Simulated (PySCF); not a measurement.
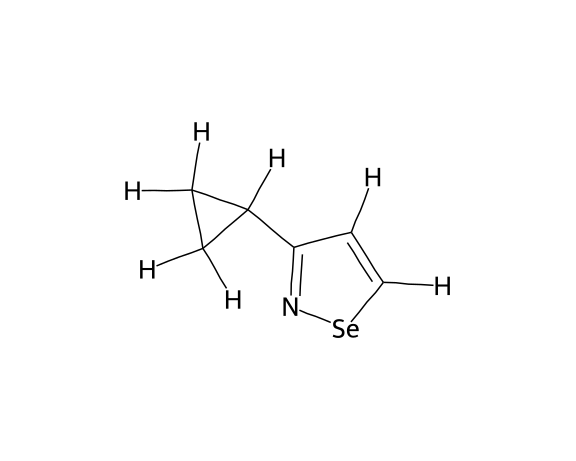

Skeletal drawing of a molecule.

**Transcribe the drawing into SMILES.**

c1cc(C2CC2)n[se]1

**Give the formula, hydrogens included.**

C6H7NSe.

**An optimisation with GFN2-xTB gave a structure of which point group?**

Cs. Other conformers may differ.

More results for the same structure follow; atom numbers are the same in all pictures, views and colours differ. The geometry was computed by an optimisation with GFN2-xTB. No frequency run is at hand to confirm it as a minimum.

### Electronic properties

No frequency run is at hand to confirm it as a minimum. Method: B3LYP/pcJ-1 (pcSseg-1 on Se), gas phase (PySCF 2.14.0).

**What is the HOMO energy (Kohn–Sham orbital)?**

−6.54 eV.

**What is the dipole moment?**

2.13 D.

**Give the HOMO–LUMO gap at this level.**

5.48 eV.

### Spin–spin coupling

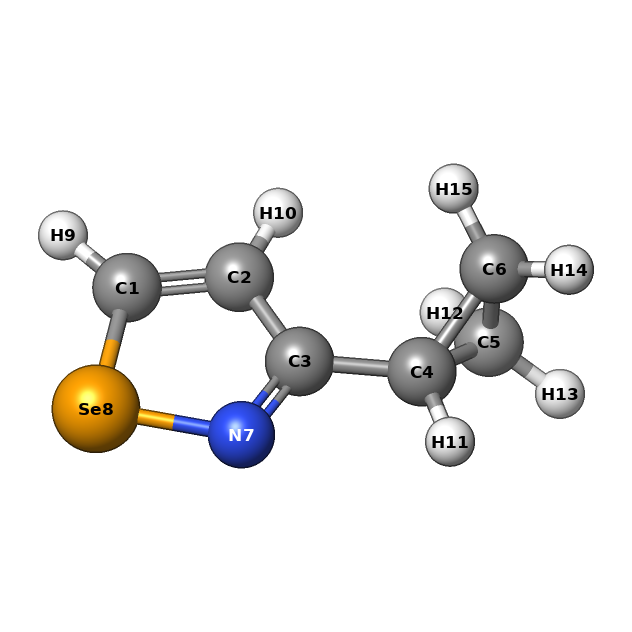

No frequency run is at hand to confirm it as a minimum. Level of theory: B3LYP/pcJ-1 (pcSseg-1 on Se) indirect spin-spin coupling, non-relativistic, gas phase (PySCF 2.14.0). Isotopes: 13C, 1H, 15N.

Give the spin–spin coupling constants of these pairs, with the number of bonds between them: C3/N7, C1/N7, C2/N7, C4/N7, C5/N7, C6/N7, N7/H11, N7/H10, N7/H9.

```tsv
pair	bonds apart	J (Hz)
C3, N7	1	1.9
C1, N7	2	−1.8
C2, N7	2	3.7
C4, N7	2	−16.1
C5, N7	3	−1.0
C6, N7	3	−1.0
N7, H11	3	−2.5
N7, H10	3	−1.1
N7, H9	3	2.2
```

### Quadrupole coupling

No frequency run is at hand to confirm it as a minimum. Electric field gradients from the ground-state density, B3LYP/pcJ-1 (pcSseg-1 on Se) (PySCF 2.14.0), non-relativistic apart from any core potentials.

Give the largest field-gradient component, the quadrupole coupling constant and the asymmetry for 14N at N7 (Q = 20.44 mb), 2H at H9 (Q = 2.86 mb), 2H at H10 (Q = 2.86 mb), 2H at H11 (Q = 2.86 mb), 2H at H12 (Q = 2.86 mb).

```
atom  V_zz (a.u.)  e²qQ/h (MHz)     η
  N7       −0.881         −4.23  0.47
  H9        0.330         0.222  0.06
 H10        0.327         0.220  0.08
 H11        0.307         0.206  0.09
 H12        0.318         0.214  0.09
```

The geometry is semi-empirical. Around Se such bond lengths and angles can be off by a tenth of an ångström or more and by several degrees, and values that hang on the shape move with them.

Cost: the PySCF run behind this (15 atoms in its input) took 2.1 min of wall time on one thread (processor not recorded).
